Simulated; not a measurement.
# honeycomb GaN bilayer, AB: gap against displacement field D/eps0, fitted and tested on a withheld row

System: honeycomb GaN bilayer, AB, 2 N and 2 Ga in the cell. Cell as run: a = 3.212, b = 3.212, c = 36.283 Å, angles 90.0, 90.0, 120.0°, 4 atoms. From the study “The honeycomb GaN bilayer (AB) between two gates”.

Method: plane-wave DFT, PBE-D3(BJ), built-in PAW; response to a displacement field between two gates. The program's warnings: xc potential rough in thin density. Spin-orbit coupling is left out.

The smaller of the gaps on the path and on the k-mesh, counted as 0 under 0.03 eV.

Results; the value marked ? is withheld:

```
displacement field D/eps0 (V/nm)  gap (eV)
                         -1.8095    1.7883
                               0    1.7099
                         0.90476    1.6681
                          1.8095    1.6247
                          2.7143         ?
                           3.619    1.5332
```

Q: What gap should the row at displacement field D/eps0 = 2.7143 V/nm hold? Fit a suitable law to the other rows.

**Law.** A field shifts band edges to first order where they sit on different layers and to second order through mixing, so the gap is fitted as a parabola in the field. In symbols, E_g = c0 + c1 D + c2 D², with gap in eV.

**Fit.** Least squares on 5 rows gives c0 = 1.70982, c1 = -0.045194 and c2 = -9.9915e-4.

```
displacement field D/eps0 (V/nm)  computed      fit  computed − fit
                         -1.8095    1.7883  1.78833        -0.00003
                               0    1.7099  1.70982         0.00008
                         0.90476    1.6681  1.66811        -0.00001
                          1.8095    1.6247  1.62477        -0.00007
                           3.619    1.5332  1.53318         0.00002
```

The linear term is -0.0452 eV per V/nm and the quadratic one -1.0e-3 eV per (V/nm)².

**Prediction.** At displacement field D/eps0 = 2.7143 V/nm the law predicts 1.57979 eV. The computed value is 1.5797 eV, 0.00009 below the prediction (under 0.1 % of it). The row lies between fitted rows, so this is an interpolation. The miss is 1.8 times the rms residual of the fit, 0.00005.

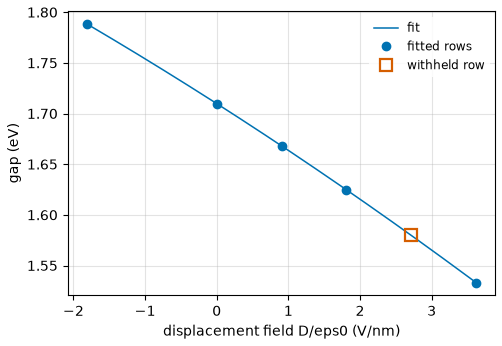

The rows, the fitted law and the withheld row.

Measured cost of this study's runs, whether or not they are used above (PBE-D3(BJ), GaN, 4 atoms, k-mesh 54×54×1, cutoff 420 eV), all on 4 threads of AMD EPYC 9R14 (Zen 4), shared host:

| run | runs | wall time |
| --- | --- | --- |
| SCF, bands and DOS | 3 | 39 to 53 s each |
| SCF and bands | 3 | 44 to 46 s each |

[Logs are printed without paths, hosts, clocks, repeated set-up lines and the standing remarks that a program may print on its own settings, such as how far it seeks lower states.]

[Hosts, paths, dates, database ids (printed as entryN), source tags and the programs' standing remarks are cut or masked in the printed files.]

[Maps of the electrostatic potential energy from the program leave out the sawtooth potential of an applied field or a dipole correction, so their vacuum need not be flat; planar profiles and work functions include it.]
